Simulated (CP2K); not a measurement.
# AM1 run of C2H5FS2 (SMILES CC(F)SS)

What is the vertical electron affinity of C2H5FS2 at AM1? 

Program for the calculation: CP2K 2026.2.

4 further runs of the same task are left out: 1 that didn't finish, 3 set aside as unsound or not needed.

**1. Starting point**

The species is C2H5FS2 (10 atoms), meant as a singlet with charge 0. As SMILES, `CC(F)SS`. Geometry: relaxed at GFN2-xTB. This is one conformer, not always the lowest.

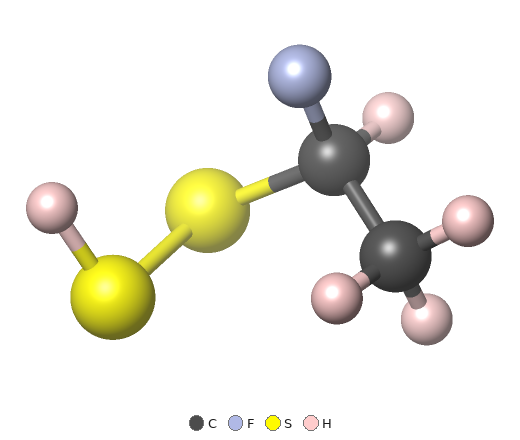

Viewed from a chosen angle; carbon dark grey, fluorine light blue, sulfur yellow, hydrogen pink.

**2. Energy and gradient at AM1**

molecule.xyz

```xyz
10

C     -0.560730     0.101940     1.080840
C      0.173920    -0.819430     0.137100
F      1.527440    -0.677260     0.283870
S     -0.271910    -0.544430    -1.632210
S      0.051400     1.445860    -1.894880
H     -0.339570     1.140650     0.840650
H     -1.630380    -0.065720     0.994360
H     -0.242670    -0.095890     2.102420
H     -0.058760    -1.876260     0.303800
H      1.351270     1.390520    -2.215970
```

run.inp

```
&GLOBAL
   PROJECT_NAME run
   RUN_TYPE ENERGY_FORCE
   PRINT_LEVEL MEDIUM
&END GLOBAL

&FORCE_EVAL
   METHOD QUICKSTEP
   &DFT
      &QS
         METHOD AM1
         EPS_DEFAULT 1.0E-10
         &SE
            &COULOMB
               CUTOFF [angstrom] 50
               RC_RANGE [angstrom] 0
            &END COULOMB
            &EXCHANGE
               CUTOFF [angstrom] 50
               RC_RANGE [angstrom] 0
            &END EXCHANGE
         &END SE
      &END QS
      &POISSON
         PERIODIC NONE
         POISSON_SOLVER ANALYTIC
      &END POISSON
      &SCF
         SCF_GUESS ATOMIC
         EPS_SCF 1.0E-07
         MAX_SCF 80
         ADDED_MOS 8
         &DIAGONALIZATION
            ALGORITHM STANDARD
         &END DIAGONALIZATION
         &MIXING
            METHOD DIRECT_P_MIXING
            ALPHA 0.4
         &END MIXING
      &END SCF
      &PRINT
         &MOMENTS
            PERIODIC F
            REFERENCE COM
            MAX_MOMENT 1
         &END MOMENTS
         &MO ON
            ENERGIES T
            OCCUPATION_NUMBERS T
            NDIGITS 6
            &EACH
               QS_SCF 0
            &END EACH
            ADD_LAST NUMERIC
         &END MO
         &HIRSHFELD OFF
         &END HIRSHFELD
      &END PRINT
   &END DFT
   &SUBSYS
      &CELL
         ABC 19.2 19.3 20.3
         PERIODIC NONE
      &END CELL
      &TOPOLOGY
         COORD_FILE_NAME molecule.xyz
         COORD_FILE_FORMAT XYZ
         &CENTER_COORDINATES
         &END CENTER_COORDINATES
      &END TOPOLOGY
   &END SUBSYS
   &PRINT
      &FORCES ON
      &END FORCES
   &END PRINT
&END FORCE_EVAL
```

Run with:

```bash
OMP_NUM_THREADS=1 cp2k.psmp -i run.inp -o run.out
```

The program printed, cut to the lines that bear on the results:

```text
CP2K| version string:                                       CP2K version 2026.2
[...]
 GLOBAL| Method name                                                        CP2K
[...]
 GLOBAL| Run type                                                   ENERGY_FORCE
[...]
                             - Atoms:                                         10
[...]
                             - Spherical basis functions:                     25
[...]
 Number of electrons:                                                         32
[...]
     1 P_Mix/Diag. 0.40E+00    0.0     0.89010570       -38.0660849942 -3.81E+01
[...]
    22 DIIS/Diag.  0.35E-07    0.0     0.00000005       -44.0582350625 -1.14E-13
  *** SCF run converged in    22 steps ***
  Core-core repulsion energy [eV]:                           2405.20617864379437
  Core Hamiltonian energy [eV]:                             -1937.03456976564962
  Two-electron integral energy [eV]:                        -3334.11431041146125
  Electronic energy [eV]:                                   -3604.09172497138024
  Total energy [eV]:                                        -1198.88554632758587
  Atomic reference energy [eV]:                              1197.06435672394673
  Heat of formation [kcal/mol]:                               -41.99763329314231
[...]
 SE_DIPOLE| Moment [Debye]         -0.04153299       0.25324123      -1.33999548
 SE_DIPOLE| Derivative [a.u.]       0.00000000       0.00000000       0.00000000
 ENERGY| Total FORCE_EVAL ( QS ) energy [hartree]            -44.058235062482069
 FORCES| Atomic forces [hartree/bohr]
 FORCES|   Atom     x               y               z               |f|
 FORCES|      1  1.44672546E-03 -1.01218317E-02 -9.98008232E-03   1.42879857E-02
 FORCES|      2  3.17298534E-03  1.14132348E-02 -1.27550658E-02   1.74075118E-02
 FORCES|      3  2.22543664E-02  8.92004401E-04  5.21715528E-03   2.28751219E-02
 FORCES|      4 -6.68394482E-03 -1.07675916E-02  8.71463850E-03   1.53805420E-02
 FORCES|      5  5.35537044E-03  1.09741171E-02 -6.38226931E-03   1.37784107E-02
 FORCES|      6  4.50013998E-03  2.12214224E-02 -4.99095453E-03   2.22600462E-02
 FORCES|      7 -2.21556988E-02 -3.42183589E-03 -1.34373690E-03   2.24586193E-02
 FORCES|      8  6.21576177E-03 -3.81086066E-03  2.08338189E-02   2.20727516E-02
 FORCES|      9 -1.11326931E-02 -1.90945920E-02  9.23502203E-04   2.21222322E-02
 FORCES|     10 -2.97301258E-03  2.71593317E-03 -2.37006019E-04   4.03376606E-03
 FORCES| Sum    -1.40165657E-15  4.37150316E-16  6.93889390E-16
 FORCES| Total atomic force                                       1.62395321E-15
[...]
```

Wall time 0.44 s (1 thread of Arm Neoverse N1, shared host); peak memory 0.14 GiB.

**3. The doublet anion**

molecule.xyz is that of step 2.

qs.inp

```
&GLOBAL
   PROJECT_NAME qs
   RUN_TYPE ENERGY_FORCE
   PRINT_LEVEL MEDIUM
&END GLOBAL

&FORCE_EVAL
   METHOD Quickstep
   &DFT
      CHARGE -1
      MULTIPLICITY 2
      UKS T
      &QS
         METHOD AM1
         EPS_DEFAULT 1.0E-10
         &SE
            &COULOMB
               CUTOFF [angstrom] 50
               RC_RANGE [angstrom] 0
            &END COULOMB
            &EXCHANGE
               CUTOFF [angstrom] 50
               RC_RANGE [angstrom] 0
            &END EXCHANGE
         &END SE
      &END QS
      &POISSON
         PERIODIC NONE
         POISSON_SOLVER ANALYTIC
      &END POISSON
      &SCF
         SCF_GUESS ATOMIC
         EPS_SCF 1.0E-07
         MAX_SCF 150
         &DIAGONALIZATION
            ALGORITHM STANDARD
         &END DIAGONALIZATION
         &MIXING
            METHOD DIRECT_P_MIXING
            ALPHA 0.4
         &END MIXING
      &END SCF
      &PRINT
         &MOMENTS
            PERIODIC F
            REFERENCE COM
            MAX_MOMENT 1
         &END MOMENTS
         &MO ON
            ENERGIES T
            OCCUPATION_NUMBERS T
            NDIGITS 6
            &EACH
               QS_SCF 0
            &END EACH
            ADD_LAST NUMERIC
         &END MO
         &HIRSHFELD OFF
         &END HIRSHFELD
      &END PRINT
   &END DFT
   &SUBSYS
      &CELL
         ABC 19.2 19.3 20.3
         PERIODIC NONE
      &END CELL
      &TOPOLOGY
         COORD_FILE_NAME molecule.xyz
         COORD_FILE_FORMAT XYZ
         &CENTER_COORDINATES
         &END CENTER_COORDINATES
      &END TOPOLOGY
   &END SUBSYS
   &PRINT
      &FORCES ON
      &END FORCES
   &END PRINT
&END FORCE_EVAL
```

Run with:

```bash
OMP_NUM_THREADS=1 cp2k.psmp -i qs.inp > qs.out 2>&1
```

The program printed, cut to the lines that bear on the results:

```text
CP2K| version string:                                       CP2K version 2026.2
[...]
 GLOBAL| Method name                                                        CP2K
[...]
 GLOBAL| Run type                                                   ENERGY_FORCE
[...]
                             - Atoms:                                         10
[...]
                             - Spherical basis functions:                     25
[...]
 Number of electrons:                                                         17
[...]
     1 P_Mix/Diag. 0.40E+00    0.0     0.44830629       -38.3473724507 -3.83E+01
[...]
    28 DIIS/Diag.  0.93E-07    0.0     0.00000008       -44.1413282184 -1.35E-13
  *** SCF run converged in    28 steps ***
  Core-core repulsion energy [eV]:                           2405.20617864379437
  Core Hamiltonian energy [eV]:                             -1978.02804472311891
  Two-electron integral energy [eV]:                        -3256.64952002213704
  Electronic energy [eV]:                                   -3606.35280473418743
  Total energy [eV]:                                        -1201.14662609039306
  Atomic reference energy [eV]:                              1197.06435672394673
  Heat of formation [kcal/mol]:                               -94.13937544627490
[...]
 SE_DIPOLE| Moment [Debye]         -0.78085005       1.50215958      -4.15339481
 SE_DIPOLE| Derivative [a.u.]       0.00000000       0.00000000       0.00000000
 ENERGY| Total FORCE_EVAL ( QS ) energy [hartree]            -44.141328218446752
[...]
```

Run time: 0.49 s. Hardware: 1 thread of Arm Neoverse N1, shared host; peak memory 0.14 GiB.

**4. Summary of results**

Level: AM1.

```
                                                  quantity           value
                             singlet C2H5FS2: total energy    -44.05824 Eh
                            singlet C2H5FS2: dipole moment          1.36 D
                              singlet C2H5FS2: HOMO energy        -9.65 eV
                              singlet C2H5FS2: LUMO energy        -1.93 eV
                            singlet C2H5FS2: HOMO–LUMO gap         7.71 eV
singlet C2H5FS2: heat of formation at this unrelaxed shape  -42.0 kcal/mol
                 singlet C2H5FS2: largest force on an atom      1.176 eV/Å
                               doublet anion: total energy    -44.14133 Eh
         doublet anion: HOMO energy (highest over α and β)        -2.54 eV
  doublet anion: heat of formation at this unrelaxed shape  -94.1 kcal/mol
                   doublet anion: largest force on an atom      1.504 eV/Å
         vertical electron affinity (to the doublet anion)        2.261 eV
```

At fixed nuclei the extra electron is bound by 2.26 eV (52 kcal/mol). The largest force (singlet C2H5FS2) is 1.18 eV/Å: the shape isn't a stationary point for this species at this level. A minimal valence basis can't be trusted even for the sign of an electron affinity.
